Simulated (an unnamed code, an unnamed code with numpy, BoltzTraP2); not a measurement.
# LiTlI2 (invented, alpha-NaFeO2 type): polar coupling, polarons and model mobilities, part 2 of 2

Estimate the carrier mobilities of LiTlI2 (invented, alpha-NaFeO2 type) from masses, dielectric constants, phonons and deformation potentials. The cell was relaxed beforehand at this level; its volume lies 11.4 % under that of the starting entry.

unnamed code; DFT PBEsol, scalar-relativistic, plane waves, PAW.

So far. Step 4 (Deformation potentials): One per cent more volume, by uniform scaling, moves the gap of 1.71 eV by +38 meV. Step 5 (Linear response at Γ): The ions raise the dielectric constant from 5.51 to 18.6, as means over the axes. At Γ itself the modes leave out the LO-TO term; with it the longitudinal polar modes lie above their transverse partners.

## 6. Models fed with these numbers (continued)

Isotropic Froehlich model, one effective LO mode; binding, v, w, mass and radius near 0 K, while the mobility takes v and w at 300 K. Polarons, by row:

```
 carrier  Froehlich alpha  alpha hw (meV)  Feynman binding energy (meV)     v     w  model mass v²/w² (band masses)  radius (Å)  Hellwarth mobility at 300 K (cm²/Vs)
electron             1.91            46.8                          48.2  3.18  2.68                            1.41        35.5                                  41.3
    hole             2.18            53.4                          55.3  3.23  2.64                            1.49        28.9                                  27.8
```

300 K, model. The mobility by carriers; values in cm²/Vs:

```
carriers (cm^-3)  electron, mobility  hole, mobility
          1.0e15                59.4            43.4
          1.0e16                59.3            43.3
          1.0e17                58.7            42.9
          1.0e18                56.3            41.3
          1.0e19                52.9            39.5
          1.0e20                57.9            49.6
```

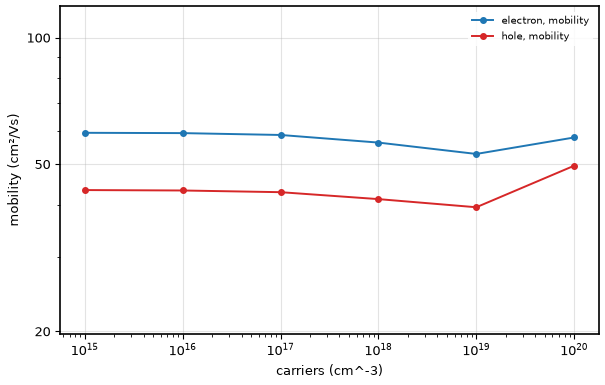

Mobility against carriers.

Models at n = N_ionised = 1e16 cm^-3; no intervalley or optical deformation scattering. Electron mobility against temperature; values in cm²/Vs:

```
temperature (K)  Hellwarth polaron  acoustic  polar optical  impurity  total
            100                165      6100            599     35200    510
            150               81.7      3320            192     56800    178
            200               58.2      2160            108     80600    102
            300               41.3      1170             63     1.3e5   59.3
            400               34.3       763           48.9     1.9e5   45.3
            500               30.3       546           41.9     2.6e5   38.2
            700               25.7       330           34.5     3.9e5   30.3
```

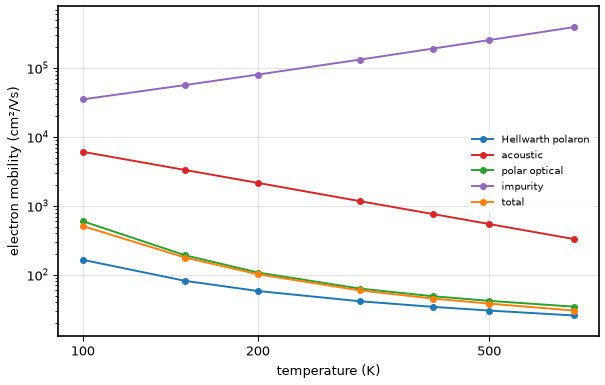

Electron mobility, plotted against temperature.

Models at n = N_ionised = 1e16 cm^-3; no intervalley or optical deformation scattering. Table of hole mobility by temperature; values in cm²/Vs:

```
temperature (K)  Hellwarth polaron  acoustic  polar optical  impurity  total
            100                110      9080            424     31100    385
            150               54.2      4940            136     50500    130
            200               38.8      3210           76.7     71800   74.4
            300               27.8      1750           44.6     1.2e5   43.3
            400               23.2      1140           34.6     1.7e5   33.4
            500               20.6       812           29.7     2.3e5   28.4
            700               17.5       490           24.5     3.5e5   22.9
```

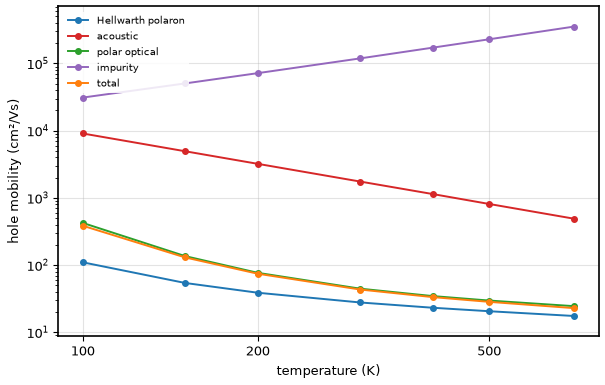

Hole mobility, plotted against temperature.

Formulas: α = (e²/4πε₀ħ)(1/ε∞ − 1/ε₀)√(m/2ħω) with the density-of-states mass of one valley; Feynman's variational v and w at temperature (Ōsaka), with Hellwarth's mobility on the conductivity mass; acoustic rate ∝ D² kT g(E)/C; Brooks–Herring impurities; elastic rates added at each energy, and the polar term solved with its in-scattering on Rode's ladder of energies E ± ħω; hydrogenic level 13.6 eV · m/ε₀² on the conductivity mass. The relaxation-time rows were computed again from the same inputs, since a first pass had left out the in-scattering and read low.

The models took:

| Property | Result |
| --- | --- |
| masses from | DFT PBEsol, scalar-relativistic, plane waves, PAW  |
| coupling from | DFT PBEsol, scalar-relativistic, plane waves, PAW  |
| ε∞ | 5.506  |
| ε static | 18.57  |
| LO energy | 24.52 meV, effective (Hellwarth-Biaggio B) |
| longitudinal modulus | 30.7 GPa |
| potential reference | deepest semicore band  |
| electron DOS mass | 0.402 m_e, one valley and band |
| electron conductivity mass | 0.342 m_e |
| electron valleys or bands | 3  |
| electron deformation potential | 4.28 eV (0.5 at least) |
| hole DOS mass | 0.523 m_e, one valley and band |
| hole conductivity mass | 0.423 m_e |
| hole valleys or bands | 1  |
| hole deformation potential | 2.59 eV (0.5 at least) |

## 7. What came out

```yaml
electron_polaron: α = 1.91, binding 48.2 meV, Hellwarth mobility (polar modes) 41.3 cm²/Vs at 300 K
hole_polaron: α = 2.18, binding 55.3 meV, Hellwarth mobility (polar modes) 27.8 cm²/Vs at 300 K
electron_mobility_model_300_k_1e17_cm_minus3: 58.7 cm²/Vs
hole_mobility_model_300_k_1e17_cm_minus3: 42.9 cm²/Vs
electron_hydrogenic_level: 13.5 meV, effective-mass donor or acceptor, conductivity mass and static constant
electron_bohr_radius: 28.7 Å
hole_hydrogenic_level: 16.7 meV, effective-mass donor or acceptor, conductivity mass and static constant
hole_bohr_radius: 23.3 Å
froehlich_estimate_of_the_gap_shift: -100.2 meV, zero-point, weak-coupling estimate
wannier_exciton_binding: 84.8, 7.46 meV, with eps_inf and with eps_static
```

**Reading.** The relaxation-time mobilities include in-scattering, computed again from the inputs after a first pass without it. Both carriers couple with intermediate strength, and form large polarons of raised mass. The continuum model cannot tell whether a carrier traps itself on a few atoms, as holes do in many halides and oxides. Two models stand side by side: the polaron model dresses the carrier and counts polar modes alone, while the relaxation-time model keeps the bare mass and adds acoustic and impurity scattering, so their mobilities need not agree. Hellwarth's formula also reads low where kT is well under the phonon energy, by about 3kT/2ħω. For electrons at 300 K and 1e16 cm⁻³ the polar optical scattering limits the model's mobility. For holes at 300 K and 1e16 cm⁻³ the polar optical scattering limits the model's mobility. The pressure coefficient in the table follows from the strain along each axis, since pressure strains this cell unevenly. The masses differ strongly by direction, which one averaged mobility hides. These are closed-form models on parabolic, isotropic bands, good for trends. They leave out intervalley, optical deformation and piezoelectric scattering, so where polar coupling is weak the mobilities can be several times too high, for holes up to ten times. Semilocal functionals usually give gaps that are too small, and light masses that are too light along with them. Spin–orbit coupling is left out, which can shift and split bands of the heavier elements. The structure was built on a prototype and is not known to exist; its stability against other structures was not tested. Below cubic symmetry pressure strains the axes unequally, so the pressure coefficient is built from the potentials along the axes and differs from −a/B.

Measured cost of this study's runs, whether or not they are used above (unnamed code, PBEsol, LiTlI2, 4 atoms, k-mesh 9×9×9, cutoff 420 eV), all on 2 threads of AMD EPYC 9R45 (Zen 5), shared host:

| run | wall time |
| --- | --- |
| cell relaxation | 16 s |
| SCF and states at listed k-points, from a saved state | 8.7 s |
| DFPT phonons | 6.7 min |

[Launcher and loader lines and one remark on files are left out of these logs.]

[Logs are printed without paths, hosts, clocks, repeated set-up lines and the standing remarks that a program may print on its own settings, such as how far it seeks lower states.]

[Hosts, paths, dates, database ids (printed as entryN), source tags and the programs' standing remarks are cut or masked in the printed files.]
